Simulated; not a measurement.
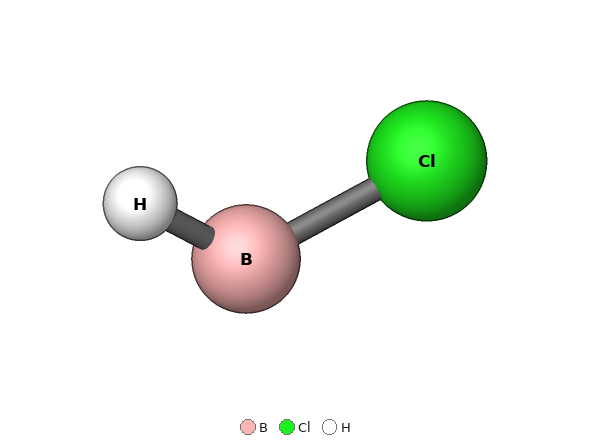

The species is neutral and a spin doublet. Geometry: atoms displaced at random (about 0.015 Å) from a stationary point of GFN2-xTB. Method: UKS r2SCANh-D4/def2-TZVPP.

Predict the main results.

The species is BClH (`[BH]Cl`).
- dipole moment: 0.52 D
- ⟨S²⟩ of the determinant: 0.754

Timing: the r2SCANh-D4/def2-TZVPP run behind this (3 atoms in its input) needed 1 s of wall time on 4 threads (processor not recorded). The program was a development build.
